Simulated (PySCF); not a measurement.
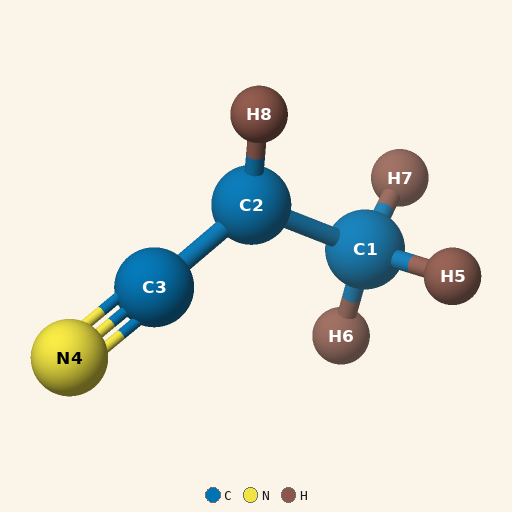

Charge −1, singlet. The geometry was computed by an optimisation with PBE0-D3(BJ)/def2-SVP. No frequency run is at hand to confirm it as a minimum. Electric field gradients from the ground-state density, B3LYP/6-31G* (PySCF 2.14.0), non-relativistic apart from any core potentials.

Give the largest field-gradient component, the quadrupole coupling constant and the asymmetry for 14N at N4 (Q = 20.44 mb), 2H at H5 (Q = 2.86 mb), 2H at H6 (Q = 2.86 mb).

| atom | V_zz (a.u.) | e²qQ/h (MHz) | η |
| --- | --- | --- | --- |
| N4 | 0.695 | 3.34 | 0.12 |
| H5 | 0.256 | 0.172 | 0.01 |
| H6 | 0.280 | 0.188 | 0.00 |

Time and hardware: the B3LYP/6-31G* indirect spin-spin coupling run behind this (8 atoms in its input) took 3.4 s of wall time on one thread (processor not recorded).
